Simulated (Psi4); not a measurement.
# HF/def2-TZVP run of SiHBr (SMILES [SiH]Br)

What is the vertical ionisation energy of SiHBr at HF/def2-TZVP? 

Program for the calculation: Psi4 1.11.

### 1 Starting point

The species is SiHBr (3 atoms), meant as a singlet with charge 0. SMILES: `[SiH]Br`. Geometry: relaxed at PBE0-D4/def2-TZVP.

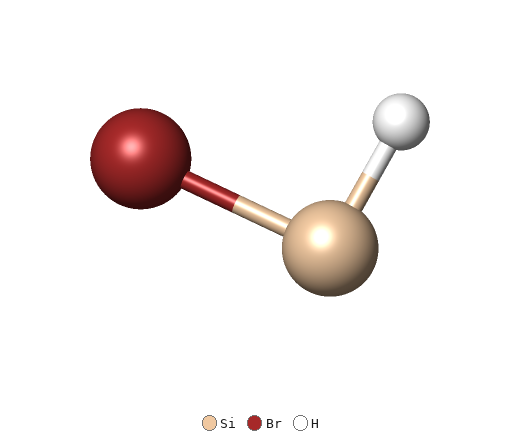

The structure, seen from a chosen angle (silicon light orange, bromine red, hydrogen white).

### 2 Energy and forces at HF/def2-TZVP

Contents of brhsi.xyz:

```xyz
3
BrHSi
Si    -0.624700     0.521900    -0.296100
Br     1.340900     0.401500     0.781400
H     -0.727100    -0.988300    -0.498600
```

Contents of job.py:

```python
import psi4

psi4.set_memory(1600000000)
psi4.set_num_threads(1)
psi4.core.set_output_file('psi4.out', False)

with open('brhsi.xyz') as f:
    atoms = ''.join(f.readlines()[2:])
m = psi4.geometry('0 1\n' + atoms + 'symmetry c1\nno_reorient\nno_com')

psi4.set_options({
    'puream': True,
    'e_convergence': 1e-09,
    'd_convergence': 1e-08,
    'scf_type': 'pk',
})

e_tot, wfn = psi4.gradient('scf/def2-TZVP', molecule=m, return_wfn=True)
psi4.oeprop(wfn, 'DIPOLE', 'LOWDIN_CHARGES', 'QUADRUPOLE')
print('gradient / Eh bohr^-1')
print(e_tot.np.round(6))
print(f'energy = {wfn.energy():.10f} Eh')
for k, v in sorted(psi4.core.scalar_variables().items()):
    print(f'{k:45s} {v:18.10f}')
```

Started as:

```console
$ python job.py
```

psi4.out:

```text
[...]
  Running in c1 symmetry.
[...]
  Nuclear repulsion =  126.973584171130412
[...]
  Multiplicity = 1
[...]
  Nalpha       = 25
  Nbeta        = 25
[...]
    Number of basis functions: 91
[...]
   @RHF iter   1: -2861.71023251988072   -1.96308e+00   1.33188e-02 DIIS/ADIIS
[...]
   @RHF iter  11: -2861.93171642074822   -1.81899e-12   4.74883e-09 DIIS
[...]
    Orbital Energies [Eh]
    ---------------------
    Doubly Occupied:
       1A   -490.016190     2A    -68.839921     3A    -65.159174
       4A    -58.513772     5A    -58.513465     6A    -58.513058
       7A     -9.832872     8A     -7.442598     9A     -7.440364
      10A     -7.438633    11A     -6.184038    12A     -4.285655
      13A     -4.285339    14A     -4.284090    15A     -3.184436
      16A     -3.183593    17A     -3.181467    18A     -3.178808
      19A     -3.178538    20A     -1.014309    21A     -0.662946
      22A     -0.489958    23A     -0.435235    24A     -0.433847
      25A     -0.346008
[...]
  @RHF Final Energy: -2861.93171642074822
   => Energetics <=
    Nuclear Repulsion Energy =            126.9735841711304118
    One-Electron Energy =               -4237.7339764131393167
    Two-Electron Energy =                1248.8286758212600489
    Total Energy =                      -2861.9317164207486712
[...]
  -Total Gradient:
     Atom            X                  Y                   Z
    ------   -----------------  -----------------  -----------------
       1        0.002470712287     0.007901475931     0.002131631480
       2       -0.003645876982    -0.001037157228    -0.002120250727
       3        0.001175164692    -0.006864318530    -0.000011380742
[...]
 Multipole Moments:
 ------------------------------------------------------------------------------------
     Multipole            Electronic (a.u.)      Nuclear  (a.u.)        Total (a.u.)
 ------------------------------------------------------------------------------------
 L = 1.  Multiply by 2.5417464519 to convert [e a0] to [Debye]
 Dipole X            :        -71.2507748           70.7864950           -0.4642797
 Dipole Y            :        -38.5979283           38.4952330           -0.1026954
 Dipole Z            :        -43.1733967           42.9062317           -0.2671650
 Magnitude           :                                                    0.5454165
 L = 2.  Multiply by 1.3450342976 to convert [e a0^2] to [Debye ang]
 Quadrupole XX       :       -270.7786336          246.1271586          -24.6514750
 Quadrupole XY       :        -53.1666575           53.5558205            0.3891630
[...]
```

On the terminal:

```text
gradient / Eh bohr^-1
[[ 2.471e-03  7.901e-03  2.132e-03]
 [-3.646e-03 -1.037e-03 -2.120e-03]
 [ 1.175e-03 -6.864e-03 -1.100e-05]]
energy = -2861.9317164207 Eh
CURRENT ENERGY                                  -2861.9317164207
CURRENT REFERENCE ENERGY                        -2861.9317164207
DD SOLVATION ENERGY                                 0.0000000000
HF KINETIC ENERGY                                2861.8837231224
HF POTENTIAL ENERGY                             -5723.8154395432
HF TOTAL ENERGY                                 -2861.9317164207
HF VIRIAL RATIO                                     2.0000167698
NUCLEAR REPULSION ENERGY                          126.9735841711
ONE-ELECTRON ENERGY                             -4237.7339764131
PCM POLARIZATION ENERGY                             0.0000000000
PE ENERGY                                           0.0000000000
SCF ITERATION ENERGY                            -2861.9317164207
SCF ITERATIONS                                     11.0000000000
SCF TOTAL ENERGY                                -2861.9317164207
TWO-ELECTRON ENERGY                              1248.8286758213
```

Run time: 7.5 s. Hardware: 1 thread of Intel Xeon Platinum 8488C (Sapphire Rapids), shared host; peak memory 0.35 GiB.

### 3 The doublet cation: a single-point energy at UHF/def2-TZVP

Contents of job.py:

```python
import psi4

psi4.set_memory(1600000000)
psi4.set_num_threads(1)
psi4.set_output_file('brhsi.out', False)

geom = psi4.geometry("""
1 2
Si    -0.624700     0.521900    -0.296100
Br     1.340900     0.401500     0.781400
H     -0.727100    -0.988300    -0.498600
units angstrom
symmetry c1
no_reorient
no_com
""")

options = {'basis': 'def2-TZVP', 'reference': 'uhf', 'puream': True, 'e_convergence': 1e-09, 'd_convergence': 1e-08, 'scf_type': 'pk', 'maxiter': 200}
psi4.set_options(options)

energy_value, wavefunction = psi4.energy('hf', return_wfn=True)
print(f'hf energy: {energy_value:.10f} Eh')
for k, v in sorted(psi4.core.scalar_variables().items()):
    print(f'{k:45s} {v:18.10f}')
```

Started as:

```console
$ python job.py
```

brhsi.out:

```text
[...]
  Running in c1 symmetry.
[...]
  Nuclear repulsion =  126.973584171130412
[...]
  Multiplicity = 2
[...]
  Nalpha       = 25
  Nbeta        = 24
[...]
    Number of basis functions: 91
[...]
   @UHF iter   1: -2861.34618539677967   -1.59903e+00   1.33877e-02 DIIS/ADIIS
[...]
   @UHF iter  18: -2861.61732427505103   -6.36646e-12   6.22580e-09 DIIS
[...]
   @S^2 Observed:                7.776369947E-01
[...]
    Orbital Energies [Eh]
    ---------------------
    Alpha Occupied:
       1A   -490.261189     2A    -69.156430     3A    -65.402441
       4A    -58.758387     5A    -58.756302     6A    -58.756121
       7A    -10.075656     8A     -7.687964     9A     -7.680841
      10A     -7.680340    11A     -6.496750    12A     -4.603693
      13A     -4.597736    14A     -4.594704    15A     -3.428277
      16A     -3.426251    17A     -3.425271    18A     -3.418984
      19A     -3.418942    20A     -1.252357    21A     -0.944777
      22A     -0.753682    23A     -0.690387    24A     -0.657184
      25A     -0.639033
    Alpha Virtual:
[...]
  @UHF Final Energy: -2861.61732427505103
   => Energetics <=
    Nuclear Repulsion Energy =            126.9735841711304118
    One-Electron Energy =               -4224.9412211415001366
    Two-Electron Energy =                1236.3503126953182800
    Total Energy =                      -2861.6173242750510326
  UHF NO Occupations:
  HONO-2 :   23  A 1.9946458
  HONO-1 :   24  A 1.9920091
[...]
 Multipole Moments:
 ------------------------------------------------------------------------------------
     Multipole            Electronic (a.u.)      Nuclear  (a.u.)        Total (a.u.)
 ------------------------------------------------------------------------------------
 L = 1.  Multiply by 2.5417464519 to convert [e a0] to [Debye]
 Dipole X            :        -71.5979051           70.7864950           -0.8114101
 Dipole Y            :        -37.6451849           38.4952330            0.8500480
 Dipole Z            :        -43.2744094           42.9062317           -0.3681777
 Magnitude           :                                                    1.2314718
[...]
```

On the terminal:

```text
hf energy: -2861.6173242751 Eh
CURRENT ENERGY                                  -2861.6173242751
CURRENT REFERENCE ENERGY                        -2861.6173242751
DD SOLVATION ENERGY                                 0.0000000000
HF KINETIC ENERGY                                2861.3634722048
HF POTENTIAL ENERGY                             -5722.9807964798
HF TOTAL ENERGY                                 -2861.6173242751
HF VIRIAL RATIO                                     2.0000887172
NUCLEAR REPULSION ENERGY                          126.9735841711
ONE-ELECTRON ENERGY                             -4224.9412211415
PCM POLARIZATION ENERGY                             0.0000000000
PE ENERGY                                           0.0000000000
SCF ITERATION ENERGY                            -2861.6173242751
SCF ITERATIONS                                     18.0000000000
SCF TOTAL ENERGY                                -2861.6173242751
TWO-ELECTRON ENERGY                              1236.3503126953
```

Run time: 3.3 s. Hardware: 1 thread of Intel Xeon Platinum 8488C (Sapphire Rapids), shared host; peak memory 0.35 GiB.

### 4 What came out

Level: HF/def2-TZVP.

| quantity | value |
| --- | --- |
| singlet SiHBr: total energy | -2861.93172 Eh |
| singlet SiHBr: dipole moment | 1.39 D |
| singlet SiHBr: HOMO energy | -9.42 eV |
| singlet SiHBr: LUMO energy | 0.07 eV |
| singlet SiHBr: HOMO–LUMO gap | 9.49 eV |
| singlet SiHBr: largest force on an atom | 0.440 eV/Å |
| doublet cation: total energy | -2861.61732 Eh |
| doublet cation: HOMO energy (highest over α and β) | -17.39 eV |
| doublet cation: LUMO energy (lowest over α and β) | -7.72 eV |
| doublet cation: ⟨S²⟩ | 0.778 |
| vertical ionisation energy (to the doublet cation) | 8.555 eV |

What this shows: Removing an electron at fixed nuclei costs 8.56 eV (197 kcal/mol). The largest force (singlet SiHBr) is 0.44 eV/Å: the shape isn't a stationary point for this species at this level. −ε(HOMO) before ionisation, 9.42 eV, is 0.86 eV above this ionisation energy.
